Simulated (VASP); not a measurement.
# Interstitial N in Co, part 2 of 4

How easily does interstitial N form in Co? The host is relaxed first, then a supercell is run with and without the defect.

VASP 6.6.1, plane waves and PAW; the level of theory is named at each step.

Still holding for the runs below: The magnetic state follows from one typed start and may not be the lowest.

So far. Step 2 (Relax the host again, on a new basis): The start already met the threshold, so nothing moved.

## Step 3: The supercell without the defect

Level of this step: PBEsol, spin-polarised from a ferromagnetic start; plane waves and PAW (Co) (VASP).

System of this step: Co. It takes space group P6_3/mmc (No. 194, hexagonal). The conventional cell has a = 2.453 Å, b = 2.453 Å, c = 3.959 Å, α = 90.00°, β = 90.00°, γ = 120.00°. Nearest to Co lie 12 Co at 2.43 to 2.45 Å.

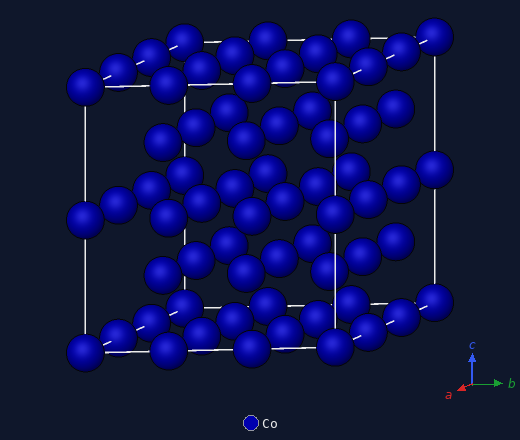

The cell of this step (cobalt blue). Some periodic images of atoms are drawn too.

The same cell, mesh and cutoff without the defect give the energy to subtract and, in a gapped host, the band edges to count from, so that most errors cancel.

Contents of INCAR:

```
SYSTEM = Co
PREC = Normal
ENCUT = 400
EDIFF = 1E-05
NELM = 120
ISMEAR = 1
SIGMA = 0.2
LREAL = Auto
ALGO = Fast
GGA = PS
NBANDS = 234
ISPIN = 2
MAGMOM = 2 2 2 2 2 2 2 2 2 2 2 2 2 2 2 2 2 2 2 2 2 2 2 2 2 2 2 2 2 2 2 2 2 2 2 2
LASPH = .TRUE.
LMAXMIX = 4
LORBIT = 11
LWAVE = .FALSE.
LCHARG = .FALSE.
KPAR = 4
NCORE = 2
```

Contents of POSCAR:

```
Co
1.0
    7.3596237477      0.0000000000      0.0000000000
   -3.6798118740      6.3736211277      0.0000000000
    0.0000000000      0.0000000000      7.9186529988
Co
36
Direct
    0.0000000000      0.0000000000      0.0000000000
    0.0000000000      0.0000000000      0.5000000000
    0.0000000000      0.3333333333      0.0000000000
    0.0000000000      0.3333333333      0.5000000000
    0.0000000000      0.6666666667      0.0000000000
    0.0000000000      0.6666666667      0.5000000000
    0.3333333333      0.0000000000      0.0000000000
    0.3333333333      0.0000000000      0.5000000000
    0.3333333333      0.3333333333      0.0000000000
    0.3333333333      0.3333333333      0.5000000000
    0.3333333333      0.6666666667      0.0000000000
    0.3333333333      0.6666666667      0.5000000000
    0.6666666667      0.0000000000      0.0000000000
    0.6666666667      0.0000000000      0.5000000000
    0.6666666667      0.3333333333      0.0000000000
    0.6666666667      0.3333333333      0.5000000000
    0.6666666667      0.6666666667      0.0000000000
    0.6666666667      0.6666666667      0.5000000000
    0.1111111111      0.2222222222      0.2500000000
    0.1111111111      0.2222222222      0.7500000000
    0.1111111111      0.5555555556      0.2500000000
    0.1111111111      0.5555555556      0.7500000000
    0.1111111111      0.8888888889      0.2500000000
    0.1111111111      0.8888888889      0.7500000000
    0.4444444444      0.2222222222      0.2500000000
    0.4444444444      0.2222222222      0.7500000000
    0.4444444444      0.5555555556      0.2500000000
    0.4444444444      0.5555555556      0.7500000000
    0.4444444444      0.8888888889      0.2500000000
    0.4444444444      0.8888888889      0.7500000000
    0.7777777778      0.2222222222      0.2500000000
    0.7777777778      0.2222222222      0.7500000000
    0.7777777778      0.5555555556      0.2500000000
    0.7777777778      0.5555555556      0.7500000000
    0.7777777778      0.8888888889      0.2500000000
    0.7777777778      0.8888888889      0.7500000000
```

Contents of KPOINTS:

```
Automatic mesh
0
Gamma
5 5 4
0 0 0
```

PAW data sets: Co (PBE family, release 64).

Started as:

```bash
$ mpirun -np 8 vasp_std
```

The log of the run:

```text
[banner, memory and clock lines left out]
running    8 mpi-ranks, on    1 nodes
 distrk:  each k-point on    2 cores,    4 groups
 distr:  one band on    2 cores,    1 groups

 POSCAR found type information on POSCAR Co
 POSCAR found :  1 types and      36 ions
 [... a notice as in an earlier step ...]

 LDA part: xc-table for (Slater+PW92), standard interpolation
 POSCAR, INCAR and KPOINTS ok, starting setup
 FFT: planning ... GRIDC
 FFT: planning ... GRID_SOFT
 FFT: planning ... GRID
 WAVECAR not read
 entering main loop
       N       E                     dE             d eps       ncg     rms          rms(c)
DAV:   1     0.255570009349E+04    0.25557E+04   -0.10668E+05 14040   0.159E+03
DAV:   2     0.100725353366E+02   -0.25456E+04   -0.23757E+04 14040   0.361E+02
DAV:   3    -0.306144314124E+03   -0.31622E+03   -0.24733E+03 14042   0.161E+02
DAV:   4    -0.322244825305E+03   -0.16101E+02   -0.15694E+02 14904   0.441E+01
DAV:   5    -0.322539442662E+03   -0.29462E+00   -0.29445E+00 20912   0.474E+00    0.708E+01
RMM:   6    -0.284144055875E+03    0.38395E+02   -0.33823E+02 14558   0.722E+01    0.301E+01
RMM:   7    -0.279244703386E+03    0.48994E+01   -0.49617E+01 14440   0.309E+01    0.192E+01
RMM:   8    -0.278826401451E+03    0.41830E+00   -0.22081E+00 15456   0.267E+00    0.713E+00
RMM:   9    -0.278571315375E+03    0.25509E+00   -0.57972E-01 16138   0.133E+00    0.199E+00
RMM:  10    -0.278571108488E+03    0.20689E-03   -0.69728E-02 16586   0.713E-01    0.814E-01
RMM:  11    -0.278573651094E+03   -0.25426E-02   -0.24489E-02 17246   0.344E-01    0.270E-01
RMM:  12    -0.278574425068E+03   -0.77397E-03   -0.52421E-03 18862   0.171E-01    0.245E-01
RMM:  13    -0.278574440159E+03   -0.15091E-04   -0.14453E-03 16400   0.102E-01    0.106E-01
RMM:  14    -0.278574481235E+03   -0.41076E-04   -0.45646E-04 17541   0.571E-02    0.157E-02
RMM:  15    -0.278574493379E+03   -0.12144E-04   -0.17111E-04 13530   0.194E-02    0.142E-02
RMM:  16    -0.278574496263E+03   -0.28845E-05   -0.21762E-05  9250   0.859E-03
   1 F= -.27857450E+03 E0= -.27858438E+03  d E =0.296536E-01  mag=    57.0007
```

Run time: 6.3 min. Hardware: 8 MPI ranks of Intel Xeon Platinum 8488C (Sapphire Rapids), shared host; peak memory 4.8 GiB.

OUTCAR, selected parts (step 3):

```text
  LATTYP: Found a hexagonal cell.
 ALAT       =     7.3596237477
 C/A-ratio  =     1.0759589444

 Found     15 irreducible k-points:

   k-points           NKPTS =     15   k-points in BZ     NKDIM =     15   number of bands    NBANDS=    234

   dimension x,y,z NGX =    36 NGY =   36 NGZ =   40
   dimension x,y,z NGXF=    72 NGYF=   72 NGZF=   80

   ENCUT  =  400.0 eV  29.40 Ry    5.42 a.u.  12.00 12.00 12.91*2*pi/ulx,y,z

   NELECT =     324.0000    total number of electrons

 E-fermi :  10.7875

 spin component 1
 k-point     1 :       0.0000    0.0000    0.0000
  band No.  band energies     occupation
    ...
    186      10.2943      1.00135
    187      10.2943      1.00135
    188      10.2943      1.00135
    189      10.2943      1.00135
    190      10.6557      0.94471
    191      10.9709     -0.01420
    192      10.9709     -0.01420
    193      10.9709     -0.01420
    194      10.9709     -0.01420
    195      10.9709     -0.01420
    ...

 k-point     2 :       0.2000   -0.0000    0.0000
  band No.  band energies     occupation
    ...
    187      10.5454      1.03543
    188      10.5454      1.03543
    189      10.5570      1.03457
    190      10.5570      1.03457
    191      10.7693      0.57686
    192      10.8344      0.30771
    193      10.8344      0.30771
    194      10.8344      0.30771
    195      10.8344      0.30770
    196      11.4642     -0.00001
    ...

 k-point     3 :       0.4000    0.0000    0.0000
  band No.  band energies     occupation
    ...
    184      10.2562      1.00056
    185      10.2928      1.00130
    186      10.2928      1.00130
    187      10.3254      1.00259
    188      10.3493      1.00411
    189      10.8029      0.43504
    190      10.8029      0.43504
    191      10.8029      0.43504
    192      10.8029      0.43504
    193      11.4450     -0.00002
    ...

 k-point     4 :       0.2000    0.2000    0.0000
  band No.  band energies     occupation
    ...
    187      10.4361      1.01613
    188      10.4361      1.01613
    189      10.4361      1.01613
    190      10.5689      1.03228
    191      10.5689      1.03228
    192      11.5173     -0.00000
    193      11.5173     -0.00000
    194      11.5173     -0.00000
    195      11.5173     -0.00000
    196      11.5327     -0.00000
    ...

  Total       -0.6778602     -0.6778602     -1.4657414      0.0000000     -0.0000000      0.0000000
  in kB       -2.9238665     -2.9238665     -6.3222951      0.0000000     -0.0000000      0.0000000
  external PRESSURE =      -4.0566760 kB  Pullay stress =       0.0000000 kB

  energy-cutoff  :      400.00
  volume of cell :      371.44
      direct lattice vectors                 reciprocal lattice vectors
     7.359623748  0.000000000  0.000000000     0.135876511  0.078448340  0.000000000
    -3.679811874  6.373621128  0.000000000     0.000000000  0.156896681  0.000000000
     0.000000000  0.000000000  7.918652999     0.000000000  0.000000000  0.126284104

 POSITION                                       TOTAL-FORCE (eV/Angst)
 -----------------------------------------------------------------------------------
      0.00000      0.00000      0.00000        -0.000000      0.000000     -0.000000
      0.00000      0.00000      3.95933         0.000000     -0.000000     -0.000000
     -1.22660      2.12454      0.00000        -0.000000      0.000000      0.000000
     -1.22660      2.12454      3.95933        -0.000000      0.000000      0.000000
     -2.45321      4.24908      0.00000         0.000000     -0.000000      0.000000
     -2.45321      4.24908      3.95933        -0.000000      0.000000     -0.000000
      2.45321      0.00000      0.00000        -0.000000      0.000000     -0.000000
      2.45321      0.00000      3.95933        -0.000000     -0.000000     -0.000000
      1.22660      2.12454      0.00000        -0.000000      0.000000      0.000000
      1.22660      2.12454      3.95933        -0.000000      0.000000     -0.000000
     -0.00000      4.24908      0.00000        -0.000000      0.000000     -0.000000
     -0.00000      4.24908      3.95933        -0.000000      0.000000      0.000000
      4.90642      0.00000      0.00000        -0.000000      0.000000     -0.000000
      4.90642      0.00000      3.95933        -0.000000     -0.000000     -0.000000
      3.67981      2.12454      0.00000        -0.000000      0.000000      0.000000
      3.67981      2.12454      3.95933        -0.000000      0.000000     -0.000000
      2.45321      4.24908      0.00000        -0.000000      0.000000     -0.000000
      2.45321      4.24908      3.95933        -0.000000      0.000000      0.000000
     -0.00000      1.41636      1.97966         0.000000     -0.000000      0.000000
     -0.00000      1.41636      5.93899         0.000000      0.000000      0.000000
     -1.22660      3.54090      1.97966         0.000000     -0.000000      0.000000
     -1.22660      3.54090      5.93899         0.000000      0.000000     -0.000000
     -2.45321      5.66544      1.97966         0.000000     -0.000000     -0.000000
     -2.45321      5.66544      5.93899         0.000000     -0.000000      0.000000
      2.45321      1.41636      1.97966         0.000000      0.000000     -0.000000
      2.45321      1.41636      5.93899         0.000000      0.000000      0.000000
      1.22660      3.54090      1.97966         0.000000     -0.000000      0.000000
      1.22660      3.54090      5.93899        -0.000000     -0.000000     -0.000000
     -0.00000      5.66544      1.97966         0.000000     -0.000000      0.000000
     -0.00000      5.66544      5.93899         0.000000     -0.000000     -0.000000
      4.90642      1.41636      1.97966         0.000000     -0.000000      0.000000
      4.90642      1.41636      5.93899        -0.000000      0.000000      0.000000
      3.67981      3.54090      1.97966         0.000000     -0.000000      0.000000
      3.67981      3.54090      5.93899        -0.000000     -0.000000     -0.000000
      2.45321      5.66544      1.97966         0.000000     -0.000000      0.000000
      2.45321      5.66544      5.93899         0.000000     -0.000000     -0.000000
 -----------------------------------------------------------------------------------
    total drift:                               -0.000000      0.000000     -0.000000

  FREE ENERGIE OF THE ION-ELECTRON SYSTEM (eV)
  ---------------------------------------------------
  free  energy   TOTEN  =      -278.5744962633 eV

  energy  without entropy=     -278.6041498797  energy(sigma->0) =     -278.58438080

 total charge
# of ion       s       p       d       tot
------------------------------------------
    1        0.511   0.571   7.290   8.372
    2        0.511   0.571   7.290   8.372
    3        0.511   0.571   7.290   8.372
    4        0.511   0.571   7.290   8.372
    5        0.511   0.571   7.290   8.372
    6        0.511   0.571   7.290   8.372
    7        0.511   0.571   7.290   8.372
    8        0.511   0.571   7.290   8.372
    9        0.511   0.571   7.290   8.372
   10        0.511   0.571   7.290   8.372
   11        0.511   0.571   7.290   8.372
   12        0.511   0.571   7.290   8.372
   13        0.511   0.571   7.290   8.372
   14        0.511   0.571   7.290   8.372
   15        0.511   0.571   7.290   8.372
   16        0.511   0.571   7.290   8.372
   17        0.511   0.571   7.290   8.372
   18        0.511   0.571   7.290   8.372
   19        0.511   0.571   7.290   8.372
   20        0.511   0.571   7.290   8.372
   21        0.511   0.571   7.290   8.372
   22        0.511   0.571   7.290   8.372
   23        0.511   0.571   7.290   8.372
   24        0.511   0.571   7.290   8.372
   25        0.511   0.571   7.290   8.372
   26        0.511   0.571   7.290   8.372
   27        0.511   0.571   7.290   8.372
   28        0.511   0.571   7.290   8.372
   29        0.511   0.571   7.290   8.372
   30        0.511   0.571   7.290   8.372
   31        0.511   0.571   7.290   8.372
   32        0.511   0.571   7.290   8.372
   33        0.511   0.571   7.290   8.372
   34        0.511   0.571   7.290   8.372
   35        0.511   0.571   7.290   8.372
   36        0.511   0.571   7.290   8.372
--------------------------------------------------
tot         18.408  20.543 262.440 301.391

 magnetization (x)
# of ion       s       p       d       tot
------------------------------------------
    1       -0.015  -0.051   1.654   1.589
    2       -0.015  -0.051   1.654   1.589
    3       -0.015  -0.051   1.654   1.589
    4       -0.015  -0.051   1.654   1.589
    5       -0.015  -0.051   1.654   1.589
    6       -0.015  -0.051   1.654   1.589
    7       -0.015  -0.051   1.654   1.589
    8       -0.015  -0.051   1.654   1.589
    9       -0.015  -0.051   1.654   1.589
   10       -0.015  -0.051   1.654   1.589
   11       -0.015  -0.051   1.654   1.589
   12       -0.015  -0.051   1.654   1.589
   13       -0.015  -0.051   1.654   1.589
   14       -0.015  -0.051   1.654   1.589
   15       -0.015  -0.051   1.654   1.589
   16       -0.015  -0.051   1.654   1.589
   17       -0.015  -0.051   1.654   1.589
   18       -0.015  -0.051   1.654   1.589
   19       -0.015  -0.051   1.654   1.589
   20       -0.015  -0.051   1.654   1.589
   21       -0.015  -0.051   1.654   1.589
   22       -0.015  -0.051   1.654   1.589
   23       -0.015  -0.051   1.654   1.589
   24       -0.015  -0.051   1.654   1.589
   25       -0.015  -0.051   1.654   1.589
   26       -0.015  -0.051   1.654   1.589
   27       -0.015  -0.051   1.654   1.589
   28       -0.015  -0.051   1.654   1.589
   29       -0.015  -0.051   1.654   1.589
   30       -0.015  -0.051   1.654   1.589
   31       -0.015  -0.051   1.654   1.589
   32       -0.015  -0.051   1.654   1.589
   33       -0.015  -0.051   1.654   1.589
   34       -0.015  -0.051   1.654   1.589
   35       -0.015  -0.051   1.654   1.589
   36       -0.015  -0.051   1.654   1.589
--------------------------------------------------
tot         -0.533  -1.821  59.544  57.190

[... 2 parts as in an earlier step ...]

[... 11 further parts left out ...]
```

This step gave:

```
electronic steps                                  : 16
electrons                                         : 324
free energy (TOTEN)                               : -278.5745 eV
energy at zero smearing                           : -278.5844 eV
moment of the cell, from the last line of the log : 57 μB
```

Spin moment in the PAW sphere by element, in μB:

| element | atoms | mean | spread (r.m.s.) | least | largest |
| --- | --- | --- | --- | --- | --- |
| Co | 36 | 1.59 | 0.00 | 1.59 | 1.59 |

The atoms farthest from the mean of their element:

| atom | x, y, z (Å) | spin moment in the PAW sphere (μB) |
| --- | --- | --- |
| Co1 | 0.00, 0.00, 0.00 | 1.59 |
| Co21 | -1.23, 3.54, 1.98 | 1.59 |
| Co22 | -1.23, 3.54, 5.94 | 1.59 |
| Co23 | -2.45, 5.67, 1.98 | 1.59 |
| Co24 | -2.45, 5.67, 5.94 | 1.59 |
| Co25 | 2.45, 1.42, 1.98 | 1.59 |
| Co26 | 2.45, 1.42, 5.94 | 1.59 |
| Co20 | 0.00, 1.42, 5.94 | 1.59 |

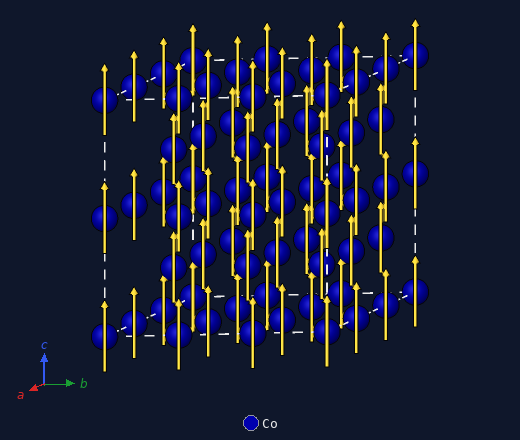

Spin moment in the PAW sphere as arrows, the longest 1.59 μB. Up and down stand for the sign. Arrows give size and sign along the axis of quantisation, drawn up and down the page. Some periodic images of atoms are drawn too.

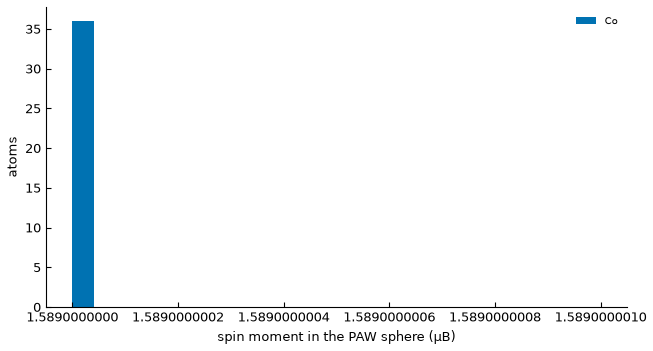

Spin moment in the PAW sphere as a stacked histogram.

The host is treated as a metal, as its relaxation found a gap under 0.3 eV or none, and only the neutral defect is run.

(Continued in part 3 of 4.)

[Lines on the potential files, build, host, timing and source positions are cut from VASP's logs without a mark.]

[Logs are printed without paths, hosts, clocks, repeated set-up lines and the standing remarks that a program may print on its own settings, such as how far it seeks lower states.]

[Hosts, paths, dates, database ids (printed as entryN), source tags and the programs' standing remarks are cut or masked in the printed files.]

[Runs that stopped without an error message from VASP are left out.]

[In band tables of VASP the shares of atoms and orbitals are scaled to a sum of 1 inside the atoms' spheres.]
